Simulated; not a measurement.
System: Nb$_{3}$AlC$_{2}$, space group P4mm (No. 99), 6 atoms in the cell.

```xyz
6
Lattice="4.0073 0.0000 0.0000 0.0000 4.0073 0.0000 0.0000 0.0000 5.5601" Properties=species:S:1:pos:R:3 pbc="T T T"
Al    2.0036    2.0036    2.7085
Nb    2.0036    2.0036    5.5595
Nb    0.0000    0.0000    1.3627
Nb    0.0000    0.0000    4.2211
C     2.0036    0.0000    5.2571
C     0.0000    2.0036    5.2571
```

DFT PBE, scalar-relativistic, plane waves, PAW, no spin polarisation, 10×10×8 k mesh, Gaussian smearing of 0.1 eV.

What does the calculation give for the electronic structure? The path is Γ–X–M–Γ–Z–R–A–Z|X–R|M–A.

A metal: bands cross the Fermi level along this path. The last band that the electron count would fill rises to 0.51 eV above the Fermi level at Γ, leaving holes there, and the next band dips to 0.10 eV below it between A and Z, holding electrons: an overlap of 0.61 eV. At Γ the nearest levels lie 0.20 eV below and 0.51 eV above the Fermi level.

The structure is an invented one, so it need not be a known or stable phase.

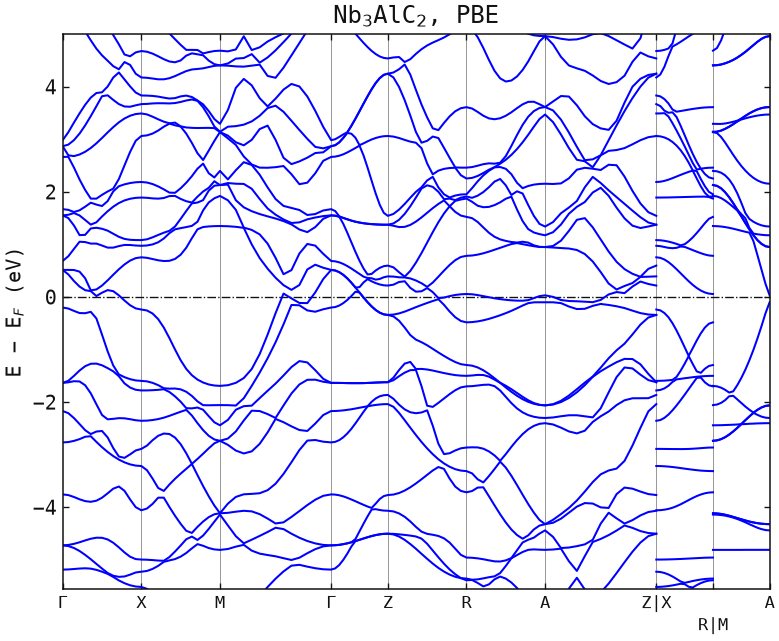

Band structure. Energies are counted from the Fermi level.

The PBE single point behind this (6 atoms in its input) took 2.6 min of wall time on one thread of Intel Xeon at 2.7 GHz, with a peak memory of 0.66 GiB. The command was `dft run input.yaml --threads 1 --pin off --max-ram 2560MiB --backend cpu --events-out ev --progress --plain --runs-dir out`. The host was shared, so the time is rough. The program was a development build.
